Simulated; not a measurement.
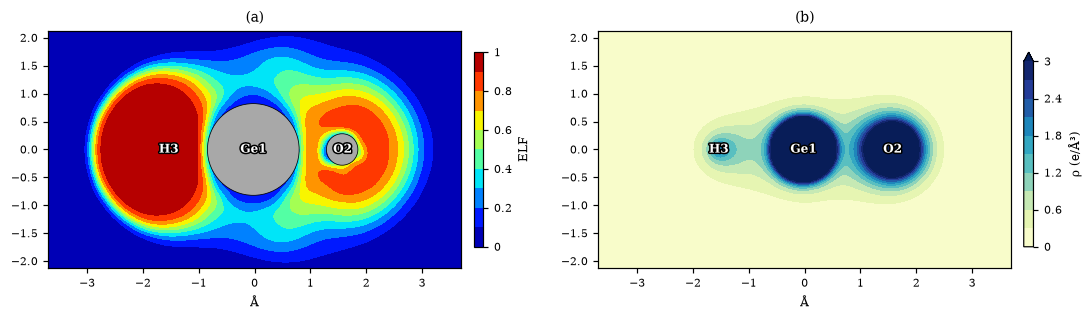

*GeHO (SMILES [O]=[GeH+]) (charge +1). (a) electron localisation function; (b) total electron density on a plane that holds the molecular axis. Grey discs cover the atomic cores in the ELF map.*

Geometry: B3LYP-D4/def2-TZVP.

These are results of isolated molecule in a Gaussian basis; Kohn-Sham density functional theory, functional PBE0, not measurements.

Read the bonding off the picture.

Atoms in the plane: Ge, O and H.
Ge–O (1.59 Å): the density is about 1.5 e/Å³ at the midpoint; the ELF peaks at about 0.75 in the valence shell of O, 0.6 Å from its nucleus, and is about 0.30 at the midpoint.
Ge–H (1.52 Å): the density is about 1.2 e/Å³ at the midpoint; the ELF climbs to about 1 towards the hydrogen.
The ELF also peaks beside O2, away from the bonds: lone-pair regions.

The run behind this (3 atoms in its input) needed 3.9 s (wall time) on one thread of Intel Xeon at 2.5 GHz (Skylake/Cascade Lake). The host was shared, so the time is rough. The program was a development build.
